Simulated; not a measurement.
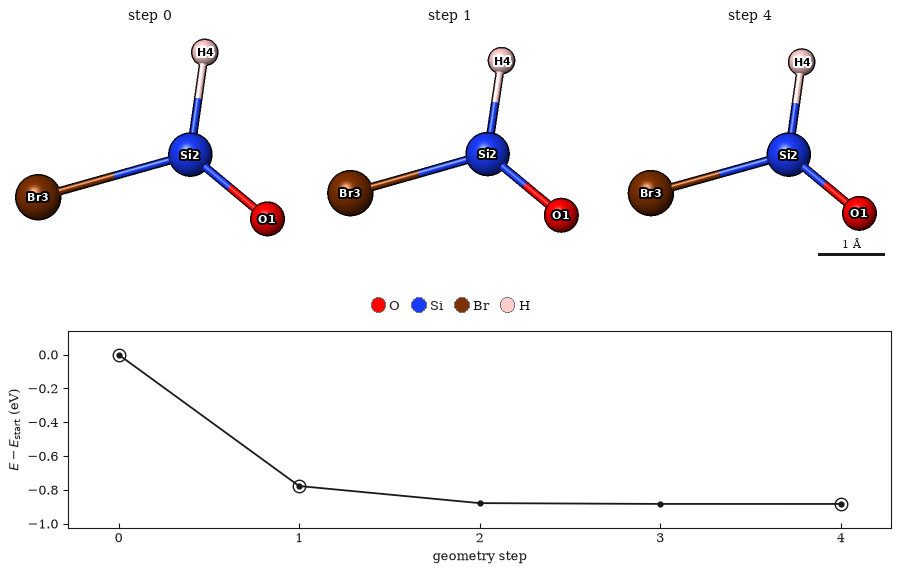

Frames of a relaxation of SiHOBr, marked on the history of the run. The picture is a ball-and-stick view, seen from a free direction.

Computed with RKS PBE-D4/def2-SVP. (force threshold 0.03 eV/Å; at most 250 steps)

Q: What happens along the run?

A: The largest move after the best rigid fit is that of Br3, 0.21 Å. By element the largest moves are Br 0.21 Å, O 0.16 Å, H 0.16 Å, Si 0.02 Å. Near-neighbour distances that change, for instance: Si2–Br3 2.440 → 2.210 Å, Si2–H4 1.653 → 1.497 Å, O1–Si2 1.691 → 1.547 Å. The energy falls by 0.883 eV in 4 geometry steps. Largest force component: 4 eV/Å at the start, 0.011 eV/Å at the end. Cost: 4.8 s on 2 threads of Arm Neoverse V2, on a shared host. From step 0 to 1: Br3 moves most (0.20 Å), energy −0.777 eV. From step 1 to 4: O1 moves most (0.05 Å), energy −0.106 eV.

```json
{"step": "0", "E − E(0), eV": "0.0000", "largest force component, eV/Å": "4.0450"}
{"step": "1", "E − E(0), eV": "-0.7770", "largest force component, eV/Å": "2.2859"}
{"step": "2", "E − E(0), eV": "-0.8781", "largest force component, eV/Å": "0.5315"}
{"step": "3", "E − E(0), eV": "-0.8829", "largest force component, eV/Å": "0.0353"}
{"step": "4", "E − E(0), eV": "-0.8830", "largest force component, eV/Å": "0.0107"}
```
